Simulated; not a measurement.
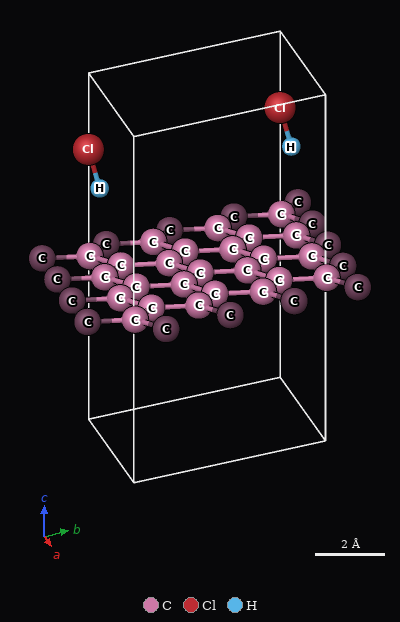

Figure 1. The structure as given in the input (ball-and-stick view of the cell of the calculation, with the vacuum cut short, seen slightly off an axis; neighbours outside the cell are drawn fainter).

C$_{18}$HCl: nudged elastic band (part 1 of 3)

System: C$_{18}$HCl (slab, 20 atoms in the cell).
Method: DFT PBE-D3(BJ), scalar-relativistic, plane waves, PAW, PAW set soft_1, no spin polarisation.

It belongs to a series of runs on one base structure; here: band between the two ends.

**Input file**
```yaml
crystal:
  lattice:
    - [7.398, 0.0, 0.0]
    - [-3.699, 6.406856, 0.0]
    - [0.0, 0.0, 11.0]
  atoms:
    - { symbol: C, position: [0.00833555, 0.00415217, 0.08942365] }
    - { symbol: C, position: [0.22880939, 0.11439259, 0.08953968] }
    - { symbol: C, position: [0.00622618, 0.3367856, 0.08971691] }
    - { symbol: C, position: [0.23098517, 0.44917877, 0.08971714] }
    - { symbol: C, position: [0.00766749, 0.67233307, 0.0893855] }
    - { symbol: C, position: [0.22956144, 0.78326119, 0.08934886] }
    - { symbol: C, position: [0.3397541, 0.00333019, 0.08928794] }
    - { symbol: C, position: [0.5643792, 0.11581471, 0.08960507] }
    - { symbol: C, position: [0.34116461, 0.33928327, 0.08968399] }
    - { symbol: C, position: [0.56293563, 0.45001705, 0.08970663] }
    - { symbol: C, position: [0.34192318, 0.6709361, 0.08966127] }
    - { symbol: C, position: [0.56199025, 0.78095561, 0.08969198] }
    - { symbol: C, position: [0.67430944, 0.00566649, 0.08967989] }
    - { symbol: C, position: [0.89608461, 0.11670947, 0.08964531] }
    - { symbol: C, position: [0.67525906, 0.33759695, 0.08971397] }
    - { symbol: C, position: [0.89533266, 0.44764104, 0.08970422] }
    - { symbol: C, position: [0.67286521, 0.67007876, 0.08962142] }
    - { symbol: C, position: [0.89748409, 0.78225049, 0.08931332] }
    - { symbol: Cl, position: [0.13260648, -0.03226725, 0.41045899] }
    - { symbol: H, position: [0.14329985, 0.02430734, 0.29800354] }
basis:
  ecutwfc: 420.0
kpoints:
  mp_grid: { grid: [2, 2, 1] }
hamiltonian:
  xc: pbe
  dispersion: d3bj
  pseudopotentials: { kind: paw, paw: { folder: soft_1 } }
scf:
  occupations: { method: gaussian, width: 0.02 }
  lower_state_search: "off"
neb:
  images: 7
  f_tol: 0.05
  initial_path: idpp
  max_iterations: 64
  final_atoms:
    - { symbol: C, position: [0.0049532, -0.00688713, 0.1013906] }
    - { symbol: C, position: [0.23336474, 0.10552376, 0.12533154] }
    - { symbol: C, position: [0.00916678, 0.32972036, 0.10084444] }
    - { symbol: C, position: [0.23220336, 0.44179895, 0.09863384] }
    - { symbol: C, position: [0.0110031, 0.66254146, 0.09373037] }
    - { symbol: C, position: [0.22728707, 0.7692912, 0.08616823] }
    - { symbol: C, position: [0.33924289, -0.00035301, 0.06490095] }
    - { symbol: C, position: [0.56959804, 0.11160405, 0.08616693] }
    - { symbol: C, position: [0.34577574, 0.33393373, 0.1013926] }
    - { symbol: C, position: [0.56244412, 0.44083197, 0.09116375] }
    - { symbol: C, position: [0.34090829, 0.66184806, 0.08967255] }
    - { symbol: C, position: [0.56453795, 0.77435038, 0.08723972] }
    - { symbol: C, position: [0.67704057, -0.00201809, 0.08967176] }
    - { symbol: C, position: [0.8970898, 0.10668618, 0.09863158] }
    - { symbol: C, position: [0.67634627, 0.32788441, 0.09373] }
    - { symbol: C, position: [0.89920155, 0.43968537, 0.09854445] }
    - { symbol: C, position: [0.6746736, 0.66421393, 0.08692121] }
    - { symbol: C, position: [0.89805453, 0.77644208, 0.0911625] }
    - { symbol: Cl, position: [0.25842919, 0.08045563, 0.29878445] }
    - { symbol: H, position: [0.31941994, 0.01948368, -0.03408149] }
  order_check: true
```

Launch command:
```bash
dft run input.yaml --threads 1 --pin off --max-ram 3072MiB --backend cpu --events-out ev --progress --plain --runs-dir out
```

**The program's output**
```
Warning: neb: disabling space-group detection — the band's intermediate images generally break the endpoint symmetry, so no spatial operation reduces the k-mesh or symmetrises the density, except that a semilocal band can use its path's symmetry ahead of convergence; time reversal is kept, so that k and −k are solved as one point where they differ and the mesh holds both, and exact exchange and, on two spinor components, a DFT+U term hold to it where the run has them: on two components no moment then forms, and a state that bears one, which a typed moment (crystal.atoms[].spin; refused beside efield: under a hybrid functional) reaches, can lie lower, under hf by electronvolts; crystal.symmetry.detect: false (a key that needs symmetry detection or time reversal refuses this as the deck is read) with time_reversal: false beside it drops time reversal too
Engine: dft, x86_64-unknown-linux-gnu
Pseudopotentials: kind: paw
Pseudopotential: C, paw, valence charge 4, recommended cutoff 420 eV (normal), [file]
Pseudopotential: Cl, paw, valence charge 7, recommended cutoff 420 eV (normal), [file]
Pseudopotential: H, paw, valence charge 1, recommended cutoff 420 eV (normal), [file]
Functional definition: PBE
  parameter kappa = 0.804
  parameter beta = 0.06672455060314922
  exchange = pbe_x(kappa = kappa, mu = beta*pi^2/3)
  correlation = pbe_c(beta = beta)
NEB image 0
Crystal: 20 atoms, lattice volume = 521.377 Å³
Basis set: ecut = 420 eV, 10225 PW (Γ), exchange–correlation on 100×100×150 points (8 copies of the dense FFT grid, shifted against one another)
Bands: 60, of which v1, the nominal top of the filled ones, is band 40 counted from 1 (39 counted from 0)
Symmetry: 1 space group operations
k-points: 4
Non-local potential: C, projectors of the file, l = 0: 2, l = 1: 2, l = 2: 1
Non-local potential: Cl, projectors of the file, l = 0: 2, l = 1: 2, l = 2: 1
Non-local potential: H, projectors of the file, l = 0: 2, l = 1: 1
PAW form: soft (Blöchl's): semilocal exchange-correlation on the pseudo side does not see the compensation charge
PAW one-centre angular grid: C, 110 points (default); XC on 64 Gauss nodes
PAW one-centre angular grid: Cl, 110 points (default); XC on 64 Gauss nodes
PAW one-centre angular grid: H, 110 points (default); XC on 64 Gauss nodes
Initial wavefunctions: pseudopotential atomic-orbital guess
Functional: x = pbe(κ = 0.804, μ = 0.2195149727645171), c = pbe(β = 0.06672455060314922)
SCF iter   1: F=—  HF=-5624.977450 eV  |F-HF|=—  |Δ(HF+E_count)|=         —  Δρ=7.18e-2  dr2=2.43e1  ethr=3.10e-3  ⟨swp⟩=10.8  Hψ=1470  notcnv=0  defer=22
preconditioner: auto → Resta (q_TF=auto, 1.996 Å⁻¹)  ε∞=1.9  [insulator: Δε(μ)=0.270 eV  Ē_g=15.746 eV  σ=0.020 eV  W_gap=1.00  n_scr=72 (ndim 8)  ℏωp=14.5 eV  f_vac=0.551  D(μ)=0.00/eV (n_scr^D=0)  ε∞_Penn≈1.9  vacuum switching on, ρ_ref=1.8e-2 e/Å³]
SCF iter   2: F=—  HF=-5616.165731 eV  |F-HF|=—  |Δ(HF+E_count)|=    8.81e0  Δρ=3.11e-2  dr2=4.23e0  ethr=3.10e-3  ⟨swp⟩=3.0  Hψ=484  notcnv=0  defer=56
SCF iter   3: F=—  HF=-5614.537258 eV  |F-HF|=—  |Δ(HF+E_count)|=    1.63e0  Δρ=3.65e-3  dr2=3.36e-2  ethr=3.10e-3  ⟨swp⟩=2.2  Hψ=456  notcnv=0  defer=61
SCF iter   4: F=—  HF=-5614.549338 eV  |F-HF|=—  |Δ(HF+E_count)|=   1.21e-2  Δρ=1.53e-3  dr2=2.66e-2  ethr=4.20e-5  ⟨swp⟩=2.5  Hψ=424  notcnv=0  defer=61
SCF iter   5: F=—  HF=-5614.543798 eV  |F-HF|=—  |Δ(HF+E_count)|=   5.54e-3  Δρ=3.80e-4  dr2=1.03e-3  ethr=3.32e-5  ⟨swp⟩=2.2  Hψ=312  notcnv=0  defer=61
SCF iter   6: F=—  HF=-5614.543895 eV  |F-HF|=—  |Δ(HF+E_count)|=   9.67e-5  Δρ=1.88e-4  dr2=2.23e-4  ethr=1.29e-6  ⟨swp⟩=2.0  Hψ=312  notcnv=0  defer=61
SCF iter   7: F=—  HF=-5614.543901 eV  |F-HF|=—  |Δ(HF+E_count)|=   6.04e-6  Δρ=7.95e-5  dr2=2.21e-5  ethr=2.79e-7  ⟨swp⟩=2.0  Hψ=293  notcnv=0  defer=61
SCF iter   8: F=—  HF=-5614.543652 eV  |F-HF|=—  |Δ(HF+E_count)|=   2.48e-4  Δρ=2.69e-5  dr2=2.69e-6  ethr=2.76e-8  ⟨swp⟩=2.0  Hψ=352  notcnv=0  defer=61
SCF iter   9: F=—  HF=-5614.543653 eV  |F-HF|=—  |Δ(HF+E_count)|=   9.04e-7  Δρ=5.14e-6  dr2=1.62e-7  ethr=3.36e-9  ⟨swp⟩=2.0  Hψ=286  notcnv=0  defer=61
SCF iter  10: F=-5614.543653 eV  HF=-5614.543653 eV  |F-HF|=2.03e-9  |Δ(HF+E_count)|=   1.48e-8  Δρ=1.79e-6  dr2=1.22e-8  ethr=1.25e-10  ⟨swp⟩=5.0  Hψ=814  notcnv=0
SCF 1 converged in 10 iterations: F = -5614.543653 eV  dr2 = 1.22e-8
  greatest PAW one-centre occupation: 0.902 electrons in one spin orbital (limit 2), on the Cl atom at site 18 (counted from 0), in its partial waves of l = 0
NSCF: frozen V_eff on 4 k-points
NEB image 8
Initial density: superposition of atomic densities (neutral atoms: chi_scale 0, normalization atom)
SCF iter   1: F=—  HF=-5623.468667 eV  |F-HF|=—  |Δ(HF+E_count)|=         —  Δρ=7.24e-2  dr2=2.58e1  ethr=3.10e-3  ⟨swp⟩=8.8  Hψ=1348  notcnv=0  defer=26
preconditioner: auto → Resta (q_TF=auto, 1.996 Å⁻¹)  ε∞=1.9  [insulator: Δε(μ)=0.413 eV  Ē_g=15.636 eV  σ=0.020 eV  W_gap=1.00  n_scr=72 (ndim 8)  ℏωp=14.5 eV  f_vac=0.572  D(μ)=0.00/eV (n_scr^D=0)  ε∞_Penn≈1.9  vacuum switching on, ρ_ref=1.8e-2 e/Å³]
SCF iter   2: F=—  HF=-5614.499195 eV  |F-HF|=—  |Δ(HF+E_count)|=    8.97e0  Δρ=3.14e-2  dr2=4.16e0  ethr=3.10e-3  ⟨swp⟩=3.2  Hψ=485  notcnv=0  defer=56
SCF iter   3: F=—  HF=-5613.156489 eV  |F-HF|=—  |Δ(HF+E_count)|=    1.34e0  Δρ=1.01e-2  dr2=7.61e-1  ethr=3.10e-3  ⟨swp⟩=3.0  Hψ=467  notcnv=0  defer=61
SCF iter   4: F=—  HF=-5612.996178 eV  |F-HF|=—  |Δ(HF+E_count)|=   1.60e-1  Δρ=3.58e-3  dr2=5.13e-2  ethr=9.51e-4  ⟨swp⟩=2.8  Hψ=367  notcnv=0  defer=61
SCF iter   5: F=—  HF=-5612.997313 eV  |F-HF|=—  |Δ(HF+E_count)|=   1.13e-3  Δρ=1.55e-3  dr2=1.27e-2  ethr=6.41e-5  ⟨swp⟩=2.0  Hψ=382  notcnv=0  defer=61
SCF iter   6: F=—  HF=-5612.996738 eV  |F-HF|=—  |Δ(HF+E_count)|=   5.75e-4  Δρ=3.62e-4  dr2=3.94e-4  ethr=1.58e-5  ⟨swp⟩=2.0  Hψ=311  notcnv=0  defer=61
SCF iter   7: F=—  HF=-5612.997073 eV  |F-HF|=—  |Δ(HF+E_count)|=   3.35e-4  Δρ=1.11e-4  dr2=5.12e-5  ethr=4.93e-7  ⟨swp⟩=2.0  Hψ=339  notcnv=0  defer=61
SCF iter   8: F=—  HF=-5612.996799 eV  |F-HF|=—  |Δ(HF+E_count)|=   2.75e-4  Δρ=4.60e-5  dr2=1.73e-5  ethr=6.40e-8  ⟨swp⟩=2.0  Hψ=300  notcnv=0  defer=61
SCF iter   9: F=—  HF=-5612.996799 eV  |F-HF|=—  |Δ(HF+E_count)|=   8.65e-8  Δρ=1.09e-5  dr2=5.00e-7  ethr=2.17e-8  ⟨swp⟩=2.0  Hψ=295  notcnv=0  defer=61
SCF iter  10: F=-5612.996799 eV  HF=-5612.996799 eV  |F-HF|=1.17e-8  |Δ(HF+E_count)|=   1.21e-7  Δρ=3.49e-6  dr2=4.11e-8  ethr=1.25e-10  ⟨swp⟩=5.0  Hψ=876  notcnv=0
SCF 2 converged in 10 iterations: F = -5612.996799 eV  dr2 = 4.11e-8
  greatest PAW one-centre occupation: 0.908 electrons in one spin orbital (limit 2), on the Cl atom at site 18 (counted from 0), in its partial waves of l = 0
NSCF: frozen V_eff on 4 k-points
NEB end point (image 0): max|allowed force component| = 6.518e-3 eV/Å (the criterion of neb.relax_end_points is 1.000e-2)
NEB end point (image 8): max|allowed force component| = 6.116e-3 eV/Å (the criterion of neb.relax_end_points is 1.000e-2)
NEB image 1
[...]
preconditioner: auto → Resta (q_TF=auto, 1.996 Å⁻¹)  ε∞=1.9  [insulator: Δε(μ)=0.223 eV  Ē_g=15.491 eV  σ=0.020 eV  W_gap=1.00  n_scr=72 (ndim 8)  ℏωp=14.5 eV  f_vac=0.548  D(μ)=0.00/eV (n_scr^D=0)  ε∞_Penn≈1.9  vacuum switching on, ρ_ref=1.7e-2 e/Å³]
  greatest PAW one-centre occupation: 0.903 electrons in one spin orbital (limit 2), on the Cl atom at site 18 (counted from 0), in its partial waves of l = 0
NEB image 2
preconditioner: auto → Resta (q_TF=auto, 1.996 Å⁻¹)  ε∞=1.9  [insulator: Δε(μ)=0.195 eV  Ē_g=15.067 eV  σ=0.020 eV  W_gap=1.00  n_scr=72 (ndim 8)  ℏωp=14.5 eV  f_vac=0.547  D(μ)=0.00/eV (n_scr^D=0)  ε∞_Penn≈1.9  vacuum switching on, ρ_ref=1.6e-2 e/Å³]
  greatest PAW one-centre occupation: 0.905 electrons in one spin orbital (limit 2), on the Cl atom at site 18 (counted from 0), in its partial waves of l = 0
NEB image 3
preconditioner: auto → Resta (q_TF=auto, 1.996 Å⁻¹)  ε∞=2.0  [insulator: Δε(μ)=0.340 eV  Ē_g=14.531 eV  σ=0.020 eV  W_gap=1.00  n_scr=72 (ndim 8)  ℏωp=14.5 eV  f_vac=0.549  D(μ)=0.00/eV (n_scr^D=0)  ε∞_Penn≈2.0  vacuum switching on, ρ_ref=1.5e-2 e/Å³]
  greatest PAW one-centre occupation: 0.907 electrons in one spin orbital (limit 2), on the Cl atom at site 18 (counted from 0), in its partial waves of l = 0
NEB image 4
preconditioner: auto → Resta (q_TF=auto, 1.996 Å⁻¹)  ε∞=2.1  [insulator: Δε(μ)=0.457 eV  Ē_g=14.030 eV  σ=0.020 eV  W_gap=1.00  n_scr=72 (ndim 8)  ℏωp=14.5 eV  f_vac=0.551  D(μ)=0.00/eV (n_scr^D=0)  ε∞_Penn≈2.1  vacuum switching on, ρ_ref=1.4e-2 e/Å³]
  greatest PAW one-centre occupation: 0.909 electrons in one spin orbital (limit 2), on the Cl atom at site 18 (counted from 0), in its partial waves of l = 0
NEB image 5
preconditioner: auto → Resta (q_TF=auto, 1.996 Å⁻¹)  ε∞=2.1  [insulator: Δε(μ)=0.445 eV  Ē_g=13.935 eV  σ=0.020 eV  W_gap=1.00  n_scr=72 (ndim 8)  ℏωp=14.5 eV  f_vac=0.551  D(μ)=0.00/eV (n_scr^D=0)  ε∞_Penn≈2.1  vacuum switching on, ρ_ref=1.4e-2 e/Å³]
  greatest PAW one-centre occupation: 0.911 electrons in one spin orbital (limit 2), on the Cl atom at site 18 (counted from 0), in its partial waves of l = 0
NEB image 6
preconditioner: auto → Resta (q_TF=auto, 1.996 Å⁻¹)  ε∞=2.0  [insulator: Δε(μ)=0.171 eV  Ē_g=14.296 eV  σ=0.020 eV  W_gap=1.00  n_scr=72 (ndim 8)  ℏωp=14.5 eV  f_vac=0.556  D(μ)=0.00/eV (n_scr^D=0)  ε∞_Penn≈2.0  vacuum switching on, ρ_ref=1.5e-2 e/Å³]
  greatest PAW one-centre occupation: 0.910 electrons in one spin orbital (limit 2), on the Cl atom at site 18 (counted from 0), in its partial waves of l = 0
NEB image 7
preconditioner: auto → Resta (q_TF=auto, 1.996 Å⁻¹)  ε∞=1.9  [insulator: Δε(μ)=0.314 eV  Ē_g=15.059 eV  σ=0.020 eV  W_gap=1.00  n_scr=72 (ndim 8)  ℏωp=14.5 eV  f_vac=0.563  D(μ)=0.00/eV (n_scr^D=0)  ε∞_Penn≈1.9  vacuum switching on, ρ_ref=1.6e-2 e/Å³]
NEB iter   1: max|band force component| = 8.694e0 eV/Å  barrier→ = 17.0475 eV  barrier← = 15.5006 eV  Δτ_max = 0.2000 Å  (101 SCF iters)
NEB image 1
Initial density: handed on by an earlier stage of this run
Initial wavefunctions: those handed on with the density
preconditioner: auto → Resta (q_TF=auto, 1.996 Å⁻¹)  ε∞=2.1  [insulator: Δε(μ)=0.196 eV  Ē_g=14.180 eV  σ=0.020 eV  W_gap=1.00  n_scr=72 (ndim 8)  ℏωp=14.5 eV  f_vac=0.590  D(μ)=0.00/eV (n_scr^D=0)  ε∞_Penn≈2.1  vacuum switching on, ρ_ref=1.5e-2 e/Å³]
NEB image 2
preconditioner: auto → Resta (q_TF=auto, 1.996 Å⁻¹)  ε∞=2.1  [insulator: Δε(μ)=0.119 eV  Ē_g=14.157 eV  σ=0.020 eV  W_gap=1.00  n_scr=72 (ndim 8)  ℏωp=14.5 eV  f_vac=0.589  D(μ)=0.00/eV (n_scr^D=0)  ε∞_Penn≈2.1  vacuum switching on, ρ_ref=1.5e-2 e/Å³]
NEB image 3
preconditioner: auto → LDOS  [metal: Δε(μ)=0.016 eV  Ē_g=13.973 eV  σ=0.020 eV  W_gap=0.43  n_scr=72 (ndim 8)  ℏωp=14.5 eV  f_vac=0.591  D(μ)=23.99/eV (n_scr^D=220)  β→1.0]
NEB image 4
preconditioner: auto → Resta (q_TF=auto, 1.996 Å⁻¹)  ε∞=2.1  [insulator: Δε(μ)=0.160 eV  Ē_g=13.609 eV  σ=0.020 eV  W_gap=1.00  n_scr=72 (ndim 8)  ℏωp=14.5 eV  f_vac=0.591  D(μ)=0.00/eV (n_scr^D=0)  ε∞_Penn≈2.1  vacuum switching on, ρ_ref=1.3e-2 e/Å³]
NEB image 5
preconditioner: auto → Resta (q_TF=auto, 1.996 Å⁻¹)  ε∞=2.1  [insulator: Δε(μ)=0.268 eV  Ē_g=13.590 eV  σ=0.020 eV  W_gap=1.00  n_scr=72 (ndim 8)  ℏωp=14.5 eV  f_vac=0.593  D(μ)=0.00/eV (n_scr^D=0)  ε∞_Penn≈2.1  vacuum switching on, ρ_ref=1.3e-2 e/Å³]
```

The PBE-D3(BJ) path search behind this (20 atoms in its input) took 11 min of wall time on one thread of AMD EPYC 9R45 (Zen 5), with a peak memory of 1.1 GiB. The host was shared, and the program was a development build.
